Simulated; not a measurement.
## Geometry relaxation of NbN (part 1 of 3)

- system: NbN (slab, 4 atoms in the cell)
- method: DFT PBE+D3(BJ), scalar-relativistic, plane waves, PAW, PAW set soft_1, spin-polarised

The input holds or restrains some coordinates. Forces given for the steps count only the free coordinates. Figures and captions count atoms from 1; the log counts them from 0 in places.

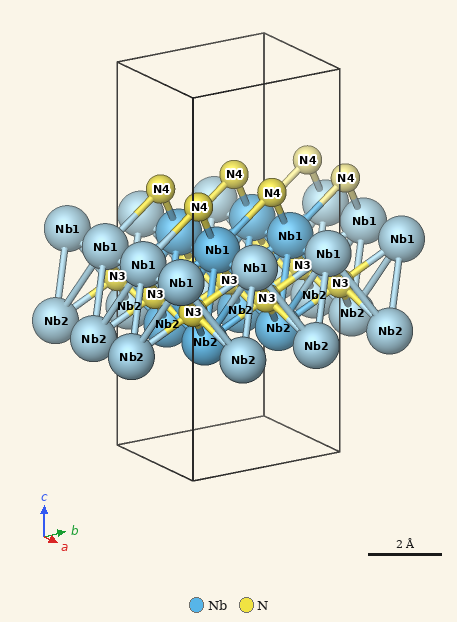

The starting structure (ball-and-stick view of the 2 × 2 repeat of the cell, with the vacuum cut short, seen slightly off an axis; neighbours outside the cell are drawn fainter; atoms are numbered from 1 in the order of the input). An atom can appear more than once, as a periodic image.

## Key numbers

| quantity | value |
| --- | --- |
| outcome | converged under the restraints of the input |
| electrons treated | 36 |
| free energy | −9873.8792 eV |
| work function, top face | 7.53 eV |
| work function, bottom face | 4.66 eV |
| Fermi energy | 1.139 eV |
| gap on the k-point mesh | none (metallic) |
| net moment of the cell | 0.00 μB |
| integrated absolute moment | 0.00 μB |
| final volume | 149.27 Å³ |
| work function (upper face) | 7.53 eV |
| largest force (length of the vector) at the end, held atoms and coordinates included | 4.597 eV/Å |
| hardware | 1 thread of Arm Neoverse V1, 24 GiB of memory available, shared host |
| wall time | 3.1 min |
| peak memory | 0.53 GiB |

## Notes

Warnings of the run: some starting moments were not kept.

## Input
```yaml
crystal:
  lattice:
    - [3.1149508386, 0.0, 0.0]
    - [-1.5574754193, 2.6976265578, 0.0]
    - [0.0, 0.0, 17.7644701029]
  atoms:
    - { symbol: Nb, position: [0.3333333333, 0.6666666667, 0.3526404146] }
    - { symbol: Nb, position: [0.6666666667, 0.3333333333, 0.2251685514] }
    - { symbol: "N", position: [0.0, 0.0, 0.288904483] }
    - { symbol: "N", position: [0.5, 1.3333333333, 0.4325752504], spin: 3.0 }
basis:
  ecutwfc: 420
kpoints:
  mp_grid: { grid: [9, 9, 1] }
hamiltonian:
  xc: pbe
  pseudopotentials: { kind: paw, paw: { folder: soft_1 } }
  dispersion: d3bj
scf:
  occupations: { method: gaussian, width: 0.1 }
output:
  forces: true
  eigenvalues: true
  populations: true
magnetization:
  spin_polarized: true
relax:
  adjacent_minimum: "off"
  f_tol: 0.025
  max_steps: 16
  constraints: [{ sites: [0, 1, 2] }, { sites: [3], fix: xy }]
efield:
  axis: 3
  dipole_correction: true
  ramp_width: 0.04
```

Command:
```bash
dft run input.yaml --threads 1 --pin off --max-ram 3072MiB --backend cpu --events-out ev --progress --plain --runs-dir out
```

## The program's output
```
Engine: dft, aarch64-unknown-linux-gnu
Pseudopotentials: kind: paw
Pseudopotential: Nb, paw, valence charge 13, recommended cutoff 420 eV (normal), [file]
Pseudopotential: N, paw, valence charge 5, recommended cutoff 420 eV (normal), [file]
Functional definition: PBE
  parameter kappa = 0.804
  parameter beta = 0.06672455060314922
  exchange = pbe_x(kappa = kappa, mu = beta*pi^2/3)
  correlation = pbe_c(beta = beta)
Crystal: 4 atoms, lattice volume = 149.274 Å³
Basis set: ecut = 420 eV, 2891 PW (Γ), exchange–correlation on 48×48×240 points (8 copies of the dense FFT grid, shifted against one another)
Bands: 24, of which v1, the nominal top of the filled ones, is band 18 counted from 1 (17 counted from 0)
Symmetry: 1 space group operations
k-points: 41 of 81 (time reversal used)
Non-local potential: Nb, projectors of the file, l = 0: 3, l = 1: 2, l = 2: 2, l = 3: 1
Non-local potential: N, projectors of the file, l = 0: 2, l = 1: 2, l = 2: 1
PAW form: soft (Blöchl's): semilocal exchange-correlation on the pseudo side does not see the compensation charge
PAW one-centre angular grid: Nb, 590 points (default); XC on 64 Gauss nodes
PAW one-centre angular grid: N, 110 points (default); XC on 64 Gauss nodes
Initial density: superposition of atomic densities (neutral atoms: chi_scale 0, normalization atom)
Starting moments: Σ|m| = 3 μB on 1 of 4 sites
Initial wavefunctions: pseudopotential atomic-orbital guess
Functional: x = pbe(κ = 0.804, μ = 0.2195149727645171), c = pbe(β = 0.06672455060314922)
SCF iter   1: F=—  HF=-9874.176534 eV  |F-HF|=—  |Δ(HF+E_count)|=         —  Δρ=6.51e-2 (↑4.93e-2 ↓6.51e-2)  dr2=2.08e1  dr2_m=1.59e0  M=0.670 μB ∫|m|=1.431 μB  β_m=0.39  ethr=3.10e-3  p=-0.000 e·Å  D=-3.46e-7 V/Å  ΔV_dip=0.00 eV  dr2_dipole=1.15e0  V_vac-E_F(+/−)=5.93/5.93 eV  ⟨swp⟩=8.1  Hψ=11232  notcnv=0
Mixer restart at iter 1: flushing history
efield: sawtooth ramp at fractional position 0.8089 (placed from the atoms, in the widest stretch of the axis that holds none; the zero of the levels goes with the place), width 0.0400; the density the first Hamiltonian is built on has a dipole p = -0.000 e·Å; the dipole correction subtracts the counter field D = -3.46e-7 V/Å, which shifts the + side's vacuum level by +0.00 eV against the − side's; the planar-averaged density in the ramp window peaks in size at 6.4e-7 e/Å³
preconditioner: auto → LDOS  [metal: Δε(μ)=0.013 eV  Ē_g=9.766 eV  σ=0.100 eV  W_gap=0.07  n_scr=12 (ndim 8)  ℏωp=13.6 eV  f_vac=0.587  D(μ)=5.31/eV (n_scr^D=44)]
spin=Collinear: LDOS preconditioning applied to the charge; magnetization (m = ρ↑ − ρ↓) channel mixes plain (no charge-response kernel on spin).
SCF iter   2: F=—  HF=-9873.758353 eV  |F-HF|=—  |Δ(HF+E_count)|=   4.18e-1  Δρ=4.78e-2 (↑3.80e-2 ↓4.78e-2)  dr2=1.31e1  dr2_m=9.77e-1  M=0.379 μB ∫|m|=1.263 μB  β_m=0.65  ethr=3.10e-3  p=-0.006 e·Å  D=-7.37e-3 V/Å  ΔV_dip=0.13 eV  dr2_dipole=1.59e0  V_vac-E_F(+/−)=5.93/5.80 eV  ⟨swp⟩=2.6  Hψ=4393  notcnv=0  defer=90
density mixer auto → msr1: a metal under ldos (density of states about μ 1.65 of a free-electron gas's, 12 screened modes)
SCF iter   3: F=—  HF=-9873.283446 eV  |F-HF|=—  |Δ(HF+E_count)|=   4.75e-1  Δρ=9.66e-3 (↑9.66e-3 ↓6.44e-3)  dr2=4.51e-1  dr2_m=4.46e-2  M=-0.037 μB ∫|m|=0.633 μB  β_m=0.74  ethr=3.10e-3  p=-0.115 e·Å  D=-1.40e-1 V/Å  ΔV_dip=2.49 eV  dr2_dipole=1.33e-1  V_vac-E_F(+/−)=7.56/5.08 eV  ⟨swp⟩=4.2  Hψ=5425  notcnv=0  defer=93
SCF iter   4: F=—  HF=-9873.421516 eV  |F-HF|=—  |Δ(HF+E_count)|=   1.38e-1  Δρ=6.80e-3 (↑2.91e-3 ↓6.80e-3)  dr2=1.78e-1  dr2_m=1.80e-2  M=-0.010 μB ∫|m|=0.386 μB  β_m=0.66  ethr=1.25e-3  p=-0.142 e·Å  D=-1.72e-1 V/Å  ΔV_dip=3.06 eV  dr2_dipole=4.41e-3  V_vac-E_F(+/−)=7.78/4.72 eV  ⟨swp⟩=2.9  Hψ=3800  notcnv=0  defer=100
SCF iter   5: F=—  HF=-9873.437270 eV  |F-HF|=—  |Δ(HF+E_count)|=         —  Δρ=4.14e-3 (↑4.14e-3 ↓3.15e-3)  dr2=5.15e-2  dr2_m=1.61e-2  M=-0.044 μB ∫|m|=0.243 μB  β_m=0.66  ethr=4.95e-4  p=-0.155 e·Å  D=-1.88e-1 V/Å  ΔV_dip=3.34 eV  dr2_dipole=9.97e-3  V_vac-E_F(+/−)=8.07/4.73 eV  ⟨swp⟩=2.6  Hψ=3480  notcnv=0  defer=99
SCF iter   6: F=—  HF=-9873.441563 eV  |F-HF|=—  |Δ(HF+E_count)|=   4.29e-3  Δρ=1.50e-3 (↑1.39e-3 ↓1.50e-3)  dr2=4.73e-3  dr2_m=2.19e-3  M=-0.027 μB ∫|m|=0.126 μB  β_m=0.75  ethr=1.43e-4  p=-0.161 e·Å  D=-1.95e-1 V/Å  ΔV_dip=3.47 eV  dr2_dipole=3.34e-4  V_vac-E_F(+/−)=8.12/4.65 eV  ⟨swp⟩=2.1  Hψ=3223  notcnv=0  defer=95
SCF iter   7: F=—  HF=-9873.443320 eV  |F-HF|=—  |Δ(HF+E_count)|=   1.76e-3  Δρ=9.14e-4 (↑9.14e-4 ↓5.09e-4)  dr2=4.01e-3  dr2_m=3.67e-4  M=-0.021 μB ∫|m|=0.064 μB  β_m=0.69  ethr=1.32e-5  p=-0.163 e·Å  D=-1.98e-1 V/Å  ΔV_dip=3.52 eV  dr2_dipole=5.64e-6  V_vac-E_F(+/−)=8.14/4.62 eV  ⟨swp⟩=3.0  Hψ=3860  notcnv=0  defer=94
SCF iter   8: F=—  HF=-9873.443487 eV  |F-HF|=—  |Δ(HF+E_count)|=   1.67e-4  Δρ=2.41e-4 (↑2.25e-4 ↓2.41e-4)  dr2=7.26e-4  dr2_m=4.43e-5  M=-0.013 μB ∫|m|=0.029 μB  β_m=0.65  ethr=1.12e-5  p=-0.161 e·Å  D=-1.95e-1 V/Å  ΔV_dip=3.47 eV  dr2_dipole=1.55e-4  V_vac-E_F(+/−)=8.09/4.62 eV  ⟨swp⟩=2.1  Hψ=2723  notcnv=0  defer=94
SCF iter   9: F=—  HF=-9873.443596 eV  |F-HF|=—  |Δ(HF+E_count)|=   1.09e-4  Δρ=1.24e-4 (↑1.24e-4 ↓1.20e-4)  dr2=3.41e-5  dr2_m=1.59e-5  M=-0.010 μB ∫|m|=0.018 μB  β_m=0.79  ethr=2.02e-6  p=-0.161 e·Å  D=-1.95e-1 V/Å  ΔV_dip=3.46 eV  dr2_dipole=5.99e-6  V_vac-E_F(+/−)=8.09/4.63 eV  ⟨swp⟩=2.2  Hψ=2659  notcnv=0  defer=94
SCF iter  10: F=—  HF=-9873.443660 eV  |F-HF|=—  |Δ(HF+E_count)|=   6.41e-5  Δρ=5.25e-5 (↑5.25e-5 ↓5.05e-5)  dr2=3.26e-6  dr2_m=2.90e-6  M=-0.005 μB ∫|m|=0.009 μB  β_m=0.83  ethr=9.47e-8  p=-0.161 e·Å  D=-1.95e-1 V/Å  ΔV_dip=3.46 eV  dr2_dipole=3.61e-8  V_vac-E_F(+/−)=8.09/4.63 eV  ⟨swp⟩=3.3  Hψ=4104  notcnv=0  defer=94
SCF iter  11: F=—  HF=-9873.443670 eV  |F-HF|=—  |Δ(HF+E_count)|=   9.51e-6  Δρ=3.32e-5 (↑2.85e-5 ↓3.32e-5)  dr2=1.30e-6  dr2_m=1.15e-6  M=-0.004 μB ∫|m|=0.006 μB  β_m=0.91  ethr=9.07e-9  p=-0.161 e·Å  D=-1.95e-1 V/Å  ΔV_dip=3.46 eV  dr2_dipole=7.53e-11  V_vac-E_F(+/−)=8.09/4.63 eV  ⟨swp⟩=3.3  Hψ=4016  notcnv=0  defer=94
SCF iter  12: F=—  HF=-9873.443677 eV  |F-HF|=—  |Δ(HF+E_count)|=   7.60e-6  Δρ=1.51e-5 (↑1.39e-5 ↓1.51e-5)  dr2=6.01e-7  dr2_m=2.03e-7  M=-0.002 μB ∫|m|=0.003 μB  β_m=0.89  ethr=3.60e-9  p=-0.161 e·Å  D=-1.95e-1 V/Å  ΔV_dip=3.46 eV  dr2_dipole=1.33e-8  V_vac-E_F(+/−)=8.09/4.63 eV  ⟨swp⟩=3.0  Hψ=3862  notcnv=0  defer=94
SCF iter  13: F=—  HF=-9873.443678 eV  |F-HF|=—  |Δ(HF+E_count)|=   1.37e-6  Δρ=4.62e-6 (↑4.25e-6 ↓4.62e-6)  dr2=5.49e-8  dr2_m=1.42e-8  M=-0.000 μB ∫|m|=0.000 μB  β_m=0.84  ethr=1.67e-9  p=-0.161 e·Å  D=-1.95e-1 V/Å  ΔV_dip=3.46 eV  dr2_dipole=5.62e-9  V_vac-E_F(+/−)=8.09/4.63 eV  ⟨swp⟩=3.4  Hψ=4178  notcnv=0  defer=94
SCF iter  14: F=-9873.443679 eV  HF=-9873.443679 eV  |F-HF|=1.01e-8  |Δ(HF+E_count)|=   4.87e-8  Δρ=2.20e-6 (↑2.20e-6 ↓1.78e-6)  dr2=1.70e-8  dr2_m=2.86e-9  M=-0.000 μB ∫|m|=0.000 μB  ethr=1.52e-10  p=-0.161 e·Å  D=-1.95e-1 V/Å  ΔV_dip=3.46 eV  dr2_dipole=1.86e-9  V_vac-E_F(+/−)=8.09/4.63 eV  ⟨swp⟩=10.1  Hψ=10179  notcnv=0
WARN: the starting moments were not kept: the SCF closed with an absolute magnetisation of 1.3e-4 μB, where they sum to 3 μB in size (1 site). That is at most 0.1 of that sum. Measured as dr2_m measures the in/out step, that magnetisation stands 1.5e-9 eV from none, at or under the dr2_threshold of 1.6e-5 eV: it is no larger than a step whose dr2_m would equal this threshold. The system may hold no moment; this SCF shows only that its start led to no more than that. To try another start: raise the starting moments (crystal.atoms[].spin, magnetization.per_species, magnetization.initial_magnetization, or on a non-collinear deck that types none of these the spinor_matrix: blocks that start its atoms; where the total moment is fixed, keep their sum and leave initial_magnetization as it is; typed ones take the place of any that the run laid by itself, positive ones on a crystal's lanthanoids without a Hubbard term where scf.initial_density.shell_occupations: [] is typed) or, if the notice of its spin-set hold's release reads "site moments contracting" or "site moments show no strong build", lengthen the hold (scf.mixing.spin_hold: { on: { confirm: 4 } }). Each may lead to a state that holds a moment. A second SCF, from the converged charge density, with the starting moments and any scf.initial_density.shell_occupations laid on it anew, would have followed, and was not run: the deck does not ask for one (magnetization.retry_lost_moments is false, the default). To let it run, set magnetization.retry_lost_moments: true and run the deck again, where that key's refused combinations let it; where memory then withholds it, that run's warning says so.
SCF 1 converged in 14 iterations: F = -9873.443679 eV  dr2 = 1.70e-8
  greatest PAW one-centre occupation: 0.998 electrons in one spin orbital (limit 2), on the Nb atom at site 0 (counted from 0), in its partial waves of l = 0
relax step   1: F+E_penalty+E_count = -9873.44367853 eV  Δ(F+E_penalty+E_count) = +0.000e0 eV  max|allowed force component| = 3.229e0 eV/Å  Δτ_max = 0.0000 Å  (14 SCF iters, dr2 threshold 1.56e-5 eV, accepted)
Initial density: handed on by an earlier stage of this run
Starting moments: Σ|m| = 3 μB on 1 of 4 sites; this step starts from the density that it was given
Initial wavefunctions: those handed on with the density
iter 1 solved again at ethr=7.45e-4 eV; its pass at ethr=3.10e-3 eV (dr2=2.68e-1 eV) is discarded
```
